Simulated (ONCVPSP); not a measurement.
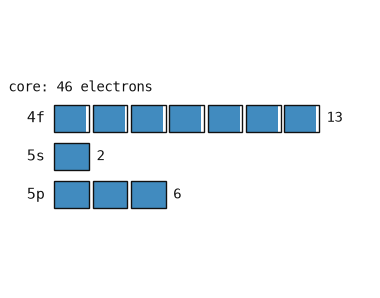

The valence shells of the reference configuration: a box for each of the 2l + 1 orbitals, shaded by the share of the shell that is filled, with the electron count at the right.

**Tm: pseudopotential generation (part 1 of 2)**

- system: thulium (Tm, Z = 69), core [Kr] 4d10, reference valence 4f13 5s2 5p6 (an ion of charge +2), valence charge 23.
- method: ONCV potential, PBE, fully relativistic, made with ONCVPSP 4.0.1

**The program's output (extracts)**
```
ONCVPSP  (Optimized Norm-Conservinng Vanderbilt PSeudopotential)
relativistic version 4.0.1

#   n    l    f        energy (Ha)
    1    0    2.00    -2.1768053D+03
    2    0    2.00    -3.6747904D+02
    2    1    6.00    -3.1422993D+02    -3.5025426D+02
    3    0    2.00    -8.2993911D+01
    3    1    6.00    -6.7815359D+01    -7.5422521D+01
    3    2   10.00    -5.3252237D+01    -5.4914572D+01
    4    0    2.00    -1.6773477D+01
    4    1    6.00    -1.2013660D+01    -1.3729924D+01
    4    2   10.00    -6.6989443D+00    -7.0110474D+00
    4    3   13.00    -6.2490684D-01    -6.6897463D-01
    5    0    2.00    -2.4947921D+00
    5    1    6.00    -1.4627241D+00    -1.6740913D+00

Reference configufation results
  iterations    32
  all-electron total energy (Ha)   -1.35814810D+04

Begin loop to  construct optimized pseudo wave functions
and semi-local pseudopoentials for all angular momenta

   Wellstate for l =  0  n =  7 kap= -1
     eigenvalue =   0.9052
     asymptotic potential =   1.4052
     half-point radius =  3.2348

   Wellstate for l =  0  n =  9 kap= -1
     eigenvalue =   4.3052
     asymptotic potential =   4.8052
     half-point radius =  3.6393

Calculating optimized projector #   1

 for l=   0

    Fraction of norm inside rc  0.890123
    Optimizing pswf for qcut=   5.79 a_B^-1,  ecut=  16.77 Ha
    Residual kinetic energy error=  5.60D-05 Ha

    Energy error per electron        Cutoff
         Ha          eV             Ha
         0.01000     0.27211        9.99
         0.00100     0.02721       13.25
         0.00010     0.00272       16.40
         0.00001     0.00027       49.06

Calculating optimized projector #   2

 for l=   0

    Fraction of norm inside rc  0.063348
    Optimizing pswf for qcut=   5.79 a_B^-1,  ecut=  16.77 Ha
    Residual kinetic energy error=  1.23D-04 Ha

    Energy error per electron        Cutoff
         Ha          eV             Ha
         0.01000     0.27211        9.59
         0.00100     0.02721       13.67
         0.00010     0.00272       17.50
         0.00001     0.00027       54.55

Calculating optimized projector #   3

 for l=   0

    Fraction of norm inside rc  0.057421
    Optimizing pswf for qcut=   5.79 a_B^-1,  ecut=  16.77 Ha
    Residual kinetic energy error=  7.13D-04 Ha

    Energy error per electron        Cutoff
         Ha          eV             Ha
         0.01000     0.27211       12.83
         0.00100     0.02721       16.34
         0.00010     0.00272       28.22
         0.00001     0.00027       60.18

   Wellstate for l =  1  n =  7 kap= -2
     eigenvalue =   0.9373
     asymptotic potential =   1.4373
     half-point radius =  3.7959

Calculating optimized projector #   1

 for l=   1

    Fraction of norm inside rc  0.778526
    Optimizing pswf for qcut=   9.20 a_B^-1,  ecut=  42.29 Ha
    Residual kinetic energy error=  3.44D-08 Ha

    Energy error per electron        Cutoff
         Ha          eV             Ha
         0.01000     0.27211       16.20
         0.00100     0.02721       23.14
         0.00010     0.00272       28.54
         0.00001     0.00027       32.98

Calculating optimized projector #   2

 for l=   1

    Fraction of norm inside rc  0.065908
    Optimizing pswf for qcut=   9.20 a_B^-1,  ecut=  42.29 Ha
    Residual kinetic energy error=  2.00D-08 Ha

    Energy error per electron        Cutoff
         Ha          eV             Ha
         0.01000     0.27211       13.45
         0.00100     0.02721       22.03
         0.00010     0.00272       28.07
         0.00001     0.00027       32.81

   Wellstate for l =  1  n =  7 kap=  1
     eigenvalue =   0.7259

Calculating optimized projector #   1

 for l=   1

    Fraction of norm inside rc  0.840657
    Optimizing pswf for qcut=   9.20 a_B^-1,  ecut=  42.29 Ha
    Residual kinetic energy error=  3.73D-08 Ha

    Energy error per electron        Cutoff
         Ha          eV             Ha
         0.01000     0.27211       15.46
         0.00100     0.02721       23.04
         0.00010     0.00272       28.60
         0.00001     0.00027       33.08

Calculating optimized projector #   2

 for l=   1

    Fraction of norm inside rc  0.073047
    Optimizing pswf for qcut=   9.20 a_B^-1,  ecut=  42.29 Ha
    Residual kinetic energy error=  2.75D-08 Ha

    Energy error per electron        Cutoff
         Ha          eV             Ha
         0.01000     0.27211        9.71
         0.00100     0.02721       22.10
         0.00010     0.00272       28.37
         0.00001     0.00027       33.21

WARNING wellstate: moderately localized bound state found for n= 5 l=  2
WARNING scattering state with energy  0.05000000
WARNING will be used for the first projector

   Wellstate for l =  2  n =  6 kap= -3
     eigenvalue =   0.0500
     asymptotic potential =   0.5500
     half-point radius =  5.3175

   Wellstate for l =  2  n =  7 kap= -3
     eigenvalue =   2.0500
     asymptotic potential =   2.5500
     half-point radius =  3.4425

Calculating optimized projector #   1

 for l=   2

    Fraction of norm inside rc  0.113158
    Optimizing pswf for qcut=   5.91 a_B^-1,  ecut=  17.46 Ha
    Residual kinetic energy error=  1.84D-05 Ha

    Energy error per electron        Cutoff
         Ha          eV             Ha
         0.01000     0.27211        6.68
         0.00100     0.02721        9.46
         0.00010     0.00272       11.80
         0.00001     0.00027       28.40

Calculating optimized projector #   2

 for l=   2

    Fraction of norm inside rc  0.086373
    Optimizing pswf for qcut=   5.91 a_B^-1,  ecut=  17.46 Ha
    Residual kinetic energy error=  5.98D-05 Ha

    Energy error per electron        Cutoff
         Ha          eV             Ha
         0.01000     0.27211        8.64
         0.00100     0.02721       11.30
         0.00010     0.00272       14.55
         0.00001     0.00027       75.92

   Wellstate for l =  2  n =  5 kap=  2
     eigenvalue =   0.4200

   Wellstate for l =  2  n =  7 kap=  2
     eigenvalue =   1.5183

Calculating optimized projector #   1

 for l=   2

    Fraction of norm inside rc  0.274230
    Optimizing pswf for qcut=   5.91 a_B^-1,  ecut=  17.46 Ha
    Residual kinetic energy error=  1.46D-05 Ha

    Energy error per electron        Cutoff
         Ha          eV             Ha
         0.01000     0.27211        7.57
         0.00100     0.02721       10.39
         0.00010     0.00272       12.83
         0.00001     0.00027       23.00

Calculating optimized projector #   2

 for l=   2

    Fraction of norm inside rc  0.086777
    Optimizing pswf for qcut=   5.91 a_B^-1,  ecut=  17.46 Ha
    Residual kinetic energy error=  5.07D-05 Ha

    Energy error per electron        Cutoff
         Ha          eV             Ha
         0.01000     0.27211        9.03
         0.00100     0.02721       12.01
         0.00010     0.00272       15.10
         0.00001     0.00027       76.43

WARNING wellstate: negative energy specified for n= 5 l=  3
WARNING scattering state with energy  0.25000000
WARNING will be used for the first projector

   Wellstate for l =  3  n =  5 kap= -4
     eigenvalue =   0.2500
     asymptotic potential =   0.7500
     half-point radius =  4.1937

Calculating optimized projector #   1

 for l=   3

    Fraction of norm inside rc  0.570420
    Optimizing pswf for qcut=  24.92 a_B^-1,  ecut= 310.50 Ha
    Residual kinetic energy error=  3.67D-06 Ha

    Energy error per electron        Cutoff
         Ha          eV             Ha
         0.01000     0.27211      204.42
         0.00100     0.02721      237.02
         0.00010     0.00272      263.60
         0.00001     0.00027      286.57

Calculating optimized projector #   2

 for l=   3

    Fraction of norm inside rc  0.025880
    Optimizing pswf for qcut=  24.92 a_B^-1,  ecut= 310.50 Ha
    Residual kinetic energy error=  1.64D-08 Ha

    Energy error per electron        Cutoff
         Ha          eV             Ha
         0.01000     0.27211      152.75
         0.00100     0.02721      196.12
         0.00010     0.00272      230.88
         0.00001     0.00027      258.48

   Wellstate for l =  3  n =  5 kap=  3
     eigenvalue =  -0.0690

Calculating optimized projector #   1

 for l=   3

    Fraction of norm inside rc  0.584778
    Optimizing pswf for qcut=  24.92 a_B^-1,  ecut= 310.50 Ha
    Residual kinetic energy error=  2.48D-06 Ha

    Energy error per electron        Cutoff
         Ha          eV             Ha
         0.01000     0.27211      205.15
         0.00100     0.02721      237.49
         0.00010     0.00272      263.86
         0.00001     0.00027      286.31

Calculating optimized projector #   2

 for l=   3

    Fraction of norm inside rc  0.024153
    Optimizing pswf for qcut=  24.92 a_B^-1,  ecut= 310.50 Ha
    Residual kinetic energy error=  1.58D-08 Ha

    Energy error per electron        Cutoff
         Ha          eV             Ha
         0.01000     0.27211      152.11
         0.00100     0.02721      195.61
         0.00010     0.00272      230.43
         0.00001     0.00027      258.11

Construct Vanderbilt / Kleinmman-Bylander projectors

B matrix Hermiticity error, ll=  0  kap= -1
   1   2   -3.8723D-04
   1   3   -6.2656D-04
   2   3   -1.5511D-04

  Orthonormal projector coefficients  2.4923E+01  5.1910E+00  8.4933E-01

B matrix Hermiticity error, ll=  1  kap= -2
   1   2   -2.3162D-04

  Orthonormal projector coefficients  1.5633E+01  1.2869E+00

B matrix Hermiticity error, ll=  1  kap=  1
   1   2   -2.7156D-04

  Orthonormal projector coefficients  1.5938E+01  1.4257E+00

B matrix Hermiticity error, ll=  2  kap= -3
   1   2    9.8803D-05

  Orthonormal projector coefficients  9.3664E+00  7.6338E-01

B matrix Hermiticity error, ll=  2  kap=  2
   1   2   -1.7847D-04

  Orthonormal projector coefficients  9.2707E+00  6.8644E-01

B matrix Hermiticity error, ll=  3  kap= -4
   1   2    1.4900D-04

  Orthonormal projector coefficients -5.3454E+01 -1.2649E+01

B matrix Hermiticity error, ll=  3  kap=  3
   1   2    1.5408D-04

  Orthonormal projector coefficients -5.3809E+01 -1.2827E+01

 Orthonormal scalar projector coefficients, l =  1
  1.5706E+01  1.3519E+00  9.7795E-03  2.6502E-04

 Orthonormal spin-orbit projector coefficients, l =  1
 -1.0884E+00  7.5588E-01  4.2711E-02 -6.2647E-03

 Orthonormal scalar projector coefficients, l =  2
  9.3274E+00  7.3208E-01  1.0566E-03  1.9016E-04

 Orthonormal spin-orbit projector coefficients, l =  2
  8.7182E-02 -5.2937E-02  3.8275E-02 -3.4521E-03

 Orthonormal scalar projector coefficients, l =  3
 -5.3606E+01 -1.2725E+01 -3.2150E-05 -2.3380E-06

 Orthonormal spin-orbit projector coefficients, l =  3
  1.1141E-01  4.3681E-02 -2.4067E-03 -4.8642E-04

Model core correction analysis
  based on d2Exc/dn_idn_j

d2excae - all-electron derivatives

   -1.724514D-02   -9.636440D-03   -7.190487D-03
   -9.636371D-03   -2.002228D-02   -1.728623D-02
   -7.190432D-03   -1.728622D-02   -1.761867D-02

d2excps - pseudofunction derivatives with no core correction

   -3.922365D-02   -1.792196D-02   -1.089093D-02
   -1.792192D-02   -2.472940D-02   -2.262709D-02
   -1.089077D-02   -2.262695D-02   -2.444449D-02

rms 2nd derivative error    9.270848E-03

rmatch, rhocmatch    0.7713   25.3001

Coarse scan for minimum error
  matrix elements: rms 2nd-derivative errors (mHa)
  column index : amplitude prefactor to rhocmatch
  row index : scale prefactor to rmatch

         1.500  2.000  2.500  3.000  3.500  4.000  4.500  5.000  5.500  6.000

  1.0    8.484  8.276  8.081  7.895  7.718  7.548  7.387  7.233  7.088  6.950
  1.1    8.231  7.958  7.703  7.465  7.240  7.029  6.830  6.643  6.467  6.301
  1.2    7.942  7.596  7.278  6.983  6.709  6.453  6.214  5.991  5.783  5.588
  1.3    7.616  7.191  6.804  6.448  6.120  5.817  5.535  5.273  5.030  4.803
  1.4    7.253  6.743  6.284  5.864  5.480  5.127  4.800  4.498  4.218  3.959
  1.5    6.858  6.262  5.730  5.249  4.812  4.413  4.048  3.712  3.405  3.122
  1.6    6.441  5.766  5.171  4.642  4.169  3.746  3.368  3.031  2.733  2.474
  1.7    6.024  5.287  4.656  4.114  3.649  3.254  2.928  2.667  2.470  2.336
  1.8    5.632  4.871  4.253  3.758  3.374  3.094  2.909  2.811  2.788  2.824
  1.9    5.298  4.569  4.031  3.659  3.431  3.325  3.317  3.384  3.502  3.655

Nelder-Mead iteration
 converged in  20 steps
amplitude prefactor, scale prefactor
   13.6692    1.4707

Optimized Teter model core charge

d2excps - pseudofunction derivatives with core correction

   -1.756266D-02   -9.705707D-03   -7.217434D-03
   -9.705660D-03   -1.701371D-02   -1.740428D-02
   -7.217337D-03   -1.740417D-02   -2.048019D-02

rms 2nd derivative error    1.389624E-03

Pseudoatom total energy -219.155812

Diagnostic tests using Vanderbilt-Kleinman-Bylander pseudopotentials
  relativistic with J = L +/- 1/2 projectors

   l  kap   rcore       rmatch      e in        delta e    norm test   slope test

   0  -1   1.7503986   1.8035445  -2.4947921   0.0000394   1.0001988   1.0002176
   0  -1   1.7503986   1.8035445   0.9052079   0.0001491   1.0004365   1.0004365
   0  -1   1.7503986   1.8035445   4.3052079   0.0001674   1.0004272   1.0004272

   1  -2   1.8583040   1.9147262  -1.4627241  -0.0000060   1.0000909   1.0001059
   1   1   1.8583040   1.9147262  -1.6740913  -0.0000013   1.0001097   1.0001116
   1  -2   1.8583040   1.9147262   0.9372759   0.0000229   1.0003570   1.0003570
   1   1   1.8583040   1.9147262   0.8978347   0.0000339   1.0003142   1.0003142

   2  -3   1.6586515   1.7090117   0.0500000   0.0000109   1.0001611   1.0001611
   2   2   1.6586515   1.7090117  -0.4817110   0.0000138   1.0001312   1.0001312
   2  -3   1.6586515   1.7090117   2.0500000   0.0000037   1.0003692   1.0003692
   2   2   1.6586515   1.7090117   2.0395499   0.0000036   1.0003765   1.0003765

   3  -4   0.7530463   0.7759104  -0.6249068  -0.0000166   1.0003898   1.0004339
   3   3   0.7530463   0.7759104  -0.6689746   0.0005194   1.0004887   0.9999699
   3  -4   0.7530463   0.7759104   0.2500000  -0.0000141   1.0007404   1.0007404
   3   3   0.7530463   0.7759104   0.2478364   0.0000537   1.0007675   1.0007675

Diagnostic tests using Vanderbilt-Kleinman-Bylander pseudopotentials
  relativistic with scalar and spin-orbit non-local projectors

   l  kap   rcore       rmatch      e in        delta e    norm test   slope test

   0  -1   1.7503986   1.8035445  -2.4947921   0.0000394   1.0001988   1.0002176
   0  -1   1.7503986   1.8035445   0.9052079   0.0001491   1.0004365   1.0004365
   0  -1   1.7503986   1.8035445   4.3052079   0.0001674   1.0004272   1.0004272

   1  -2   1.8583040   1.9147262  -1.4627241  -0.0010358   1.0003122   0.9992993
   1   1   1.8583040   1.9147262  -1.6740913  -0.0010509   1.0003146   0.9995500
   1  -2   1.8583040   1.9147262   0.9372759  -0.0004373   1.0001045   1.0001045
   1   1   1.8583040   1.9147262   0.8978347  -0.0001240   1.0001665   1.0001665

   2  -3   1.6586515   1.7090117   0.0500000  -0.0000094   1.0001566   1.0001566
   2   2   1.6586515   1.7090117  -0.4817110  -0.0000099   1.0001270   1.0001270
   2  -3   1.6586515   1.7090117   2.0500000  -0.0000004   1.0003674   1.0003674
   2   2   1.6586515   1.7090117   2.0395499  -0.0000001   1.0003753   1.0003753

   3  -4   0.7530463   0.7759104  -0.6249068  -0.0000156   1.0003899   1.0004349
   3   3   0.7530463   0.7759104  -0.6689746   0.0005204   1.0004887   0.9999708
   3  -4   0.7530463   0.7759104   0.2500000  -0.0000124   1.0007404   1.0007404
   3   3   0.7530463   0.7759104   0.2478364   0.0000553   1.0007675   1.0007675

Ghost test for J = L + 1/2

 Testing for bound ghosts
   n   l    E NL Schr. Eq   E Basis Diag.   E Cutoff

   1   0       -2.494753       -2.494762     86.05

   2   1       -1.462730       -1.462658     64.66

   3   2       -0.488199       -0.465838     93.25

   4   3       -0.624923       -0.581357    521.37

 Testing for highly-localized positive-energy ghosts
       l    <radius>/rc     E Basis Diag.   E Cutoff

       0        0.201452        0.449212     86.05  WARNING - GHOST(+)

       1        0.638198        3.781011     64.66  WARNING - GHOST(+)

Ghost test for J = L - 1/2

 Testing for bound ghosts
   n   l    E NL Schr. Eq   E Basis Diag.   E Cutoff

   1   0       -2.494753       -2.494762     86.05

   2   1       -1.674093       -1.674040     64.66

   3   2       -0.501510       -0.481511     93.25

   4   3       -0.668455       -0.628854    521.37

 Testing for highly-localized positive-energy ghosts
       l    <radius>/rc     E Basis Diag.   E Cutoff

       0        0.201452        0.449212     86.05  WARNING - GHOST(+)

       1        0.631187        5.131284     64.66  WARNING - GHOST(+)

Test configuration 0

   n   l kap    f        eae           eps        diff
   1   0  -1  2.0000-2176.80534262
   2   0  -1  2.0000 -367.47904246
   2   1  -2  4.0000 -314.22992846
   2   1   1  2.0000 -350.25425588
   3   0  -1  2.0000  -82.99391110
   3   1  -2  4.0000  -67.81535913
   3   1   1  2.0000  -75.42252133
   3   2  -3  6.0000  -53.25223704
   3   2   2  4.0000  -54.91457200
   4   0  -1  2.0000  -16.77347733
   4   1  -2  4.0000  -12.01365999
   4   1   1  2.0000  -13.72992411
   4   2  -3  6.0000   -6.69894427
   4   2   2  4.0000   -7.01104741
   4   3  -4  7.4286   -0.62490684   -0.62492341   -1.66E-05
   4   3   3  5.5714   -0.66897463   -0.66845521    5.19E-04
   5   0  -1  2.0000   -2.49479214   -2.49475270    3.94E-05
   5   1  -2  4.0000   -1.46272405   -1.46273005   -5.99E-06
   5   1   1  2.0000   -1.67409132   -1.67409257   -1.25E-06

    Total energies and differences
      AE_ref= -1.35814810E+04  AE_tst= -1.35814810E+04  dif=  0.00E+00
      PS_ref= -2.19155812E+02  PS_tst= -2.19155812E+02  dif=  9.95E-13
      PSP excitation error= -9.95E-13

Test configuration 1

   n   l kap    f        eae           eps        diff
   1   0  -1  2.0000-2176.27137391
   2   0  -1  2.0000 -366.94832376
   2   1  -2  4.0000 -313.69894441
   2   1   1  2.0000 -349.72294932
   3   0  -1  2.0000  -82.46687114
   3   1  -2  4.0000  -67.28830524
   3   1   1  2.0000  -74.89528068
   3   2  -3  6.0000  -52.72484026
   3   2   2  4.0000  -54.38709485
   4   0  -1  2.0000  -16.24512798
   4   1  -2  4.0000  -11.48461661
   4   1   1  2.0000  -13.20138910
   4   2  -3  6.0000   -6.16927233
   4   2   2  4.0000   -6.48154905
   4   3  -4  7.4286   -0.09433340   -0.09394300    3.90E-04
   4   3   3  5.5714   -0.13826955   -0.13732907    9.40E-04
   5   0  -1  2.0000   -1.95780847   -1.95834733   -5.39E-04
   5   1  -2  4.0000   -0.92892886   -0.92900401   -7.51E-05
   5   1   1  2.0000   -1.13854938   -1.13867240   -1.23E-04
   6   0  -1  2.0000   -0.14247591   -0.14249705   -2.11E-05

    Total energies and differences
      AE_ref= -1.35814810E+04  AE_tst= -1.35821648E+04  dif= -6.84E-01
      PS_ref= -2.19155812E+02  PS_tst= -2.19838107E+02  dif= -6.82E-01
      PSP excitation error= -1.46E-03

Test configuration 2

   n   l kap    f        eae           eps        diff
   1   0  -1  2.0000-2176.51648336
   2   0  -1  2.0000 -367.19235470
   2   1  -2  4.0000 -313.94308867
   2   1   1  2.0000 -349.96721180
   3   0  -1  2.0000  -82.70949988
   3   1  -2  4.0000  -67.53094164
   3   1   1  2.0000  -75.13798850
   3   2  -3  6.0000  -52.96761168
   3   2   2  4.0000  -54.62989730
   4   0  -1  2.0000  -16.48826974
   4   1  -2  4.0000  -11.72803763
   4   1   1  2.0000  -13.44460638
   4   2  -3  6.0000   -6.41295341
   4   2   2  4.0000   -6.72515949
   4   3  -4  7.4286   -0.33854197   -0.33825541    2.87E-04
   4   3   3  5.5714   -0.38252756   -0.38169421    8.33E-04
   5   0  -1  2.0000   -2.20486330   -2.20517162   -3.08E-04
   5   1  -2  4.0000   -1.17534281   -1.17541755   -7.47E-05
   5   1   1  2.0000   -1.38539496   -1.38549268   -9.77E-05
   6   0  -1  1.0000   -0.33683521   -0.33686071   -2.55E-05

    Total energies and differences
      AE_ref= -1.35814810E+04  AE_tst= -1.35819260E+04  dif= -4.45E-01
      PS_ref= -2.19155812E+02  PS_tst= -2.19600561E+02  dif= -4.45E-01
      PSP excitation error= -2.58E-04

Test configuration 3

   n   l kap    f        eae           eps        diff
   1   0  -1  2.0000-2177.48491981
   2   0  -1  2.0000 -368.17838541
   2   1  -2  4.0000 -314.92736056
   2   1   1  2.0000 -350.94958569
   3   0  -1  2.0000  -83.71773372
   3   1  -2  4.0000  -68.53908982
   3   1   1  2.0000  -76.14498574
   3   2  -3  6.0000  -53.97365789
   3   2   2  4.0000  -55.63545071
   4   0  -1  2.0000  -17.48800034
   4   1  -2  4.0000  -12.72202705
   4   1   1  2.0000  -14.44270914
   4   2  -3  6.0000   -7.40050582
   4   2   2  4.0000   -7.71431236
   4   3  -4  6.8571   -1.29072048   -1.29598848   -5.27E-03
   4   3   3  5.1429   -1.33753065   -1.34243211   -4.90E-03
   5   0  -1  2.0000   -3.07662377   -3.08362160   -7.00E-03
   5   1  -2  4.0000   -1.99938521   -1.99675648    2.63E-03
   5   1   1  2.0000   -2.22920649   -2.22797404    1.23E-03

    Total energies and differences
      AE_ref= -1.35814810E+04  AE_tst= -1.35805134E+04  dif=  9.68E-01
      PS_ref= -2.19155812E+02  PS_tst= -2.18186299E+02  dif=  9.70E-01
      PSP excitation error= -1.92E-03

Test configuration 4

psatom_r: WARNING lschvkbb convergence error n,l,kap,iter=   4   3  -4


ea(ii),et,emin,emax -3.283736E-01 -2.955362E-01 -2.955362E-01 -2.955362E-01

psatom_r: WARNING lschvkbb convergence error n,l,kap,iter=   4   3  -4


ea(ii),et,emin,emax -3.283736E-01 -2.955362E-01 -2.955362E-01 -2.955362E-01

psatom_r: WARNING lschvkbb convergence error n,l,kap,iter=   1   0  -1


ea(ii),et,emin,emax -2.195222E+00 -1.975700E+00 -1.975700E+00 -1.975700E+00

psatom_r: WARNING lschvkbb convergence error n,l,kap,iter=   2   1  -2


ea(ii),et,emin,emax -1.190204E+00 -1.309225E+00 -1.309225E+00 -1.309225E+00
run_config_r: WARNING for fully non-local PS atom,
 WARNING no output for configuration 5
```

(Continued in part 2.) Outcome of the run: generated.

Timing: the ONCVPSP run behind this took 11 s of wall time on one thread (processor not recorded).
